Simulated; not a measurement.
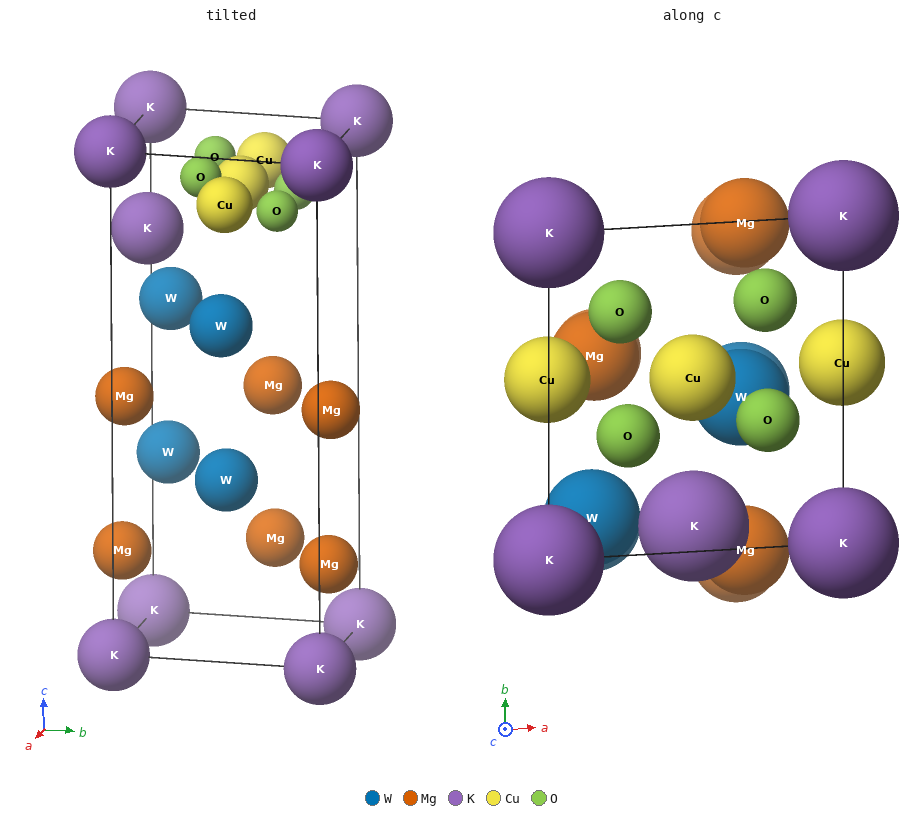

An orthographic spheres-only view of the structure, slightly off an axis and along the c axis. One simulation cell is framed, with atoms on its boundary repeated.

KMg2CuW2O2, a = 5.10 Å, b = 5.66 Å, c = 13.81 Å, α = 90.03°, β = 88.25°, γ = 86.67°.

Calculation details: DFT, PAW plane waves, PBE; 420 eV cutoff, a 4×3×2 mesh of k-points, Methfessel-Paxton smearing of 0.11 eV, collinear spins. The state is antiferromagnetic, in a cell of 16 atoms.

What is the band gap, if any?

A metal: bands cross the Fermi level.

State the hydrostatic pressure.

The computed pressure is -0.3 GPa (stretched: it would shrink). The stress isn't hydrostatic: its largest component is 3.5 GPa.

Where the cell comes from: a stack of two materials, with the atoms shaken. No relaxation was applied. It went into a calculation with the program.

At this level of theory the cell isn't at rest (forces up to 11.4 eV/Å), so its distances can differ from those at equilibrium, the more so the softer the solid, and its magnetic state may change on relaxation.

Time and hardware: the run behind this (16 atoms in its input) took 2.2 min of wall time on 2 threads (processor not recorded). The program was a development build.
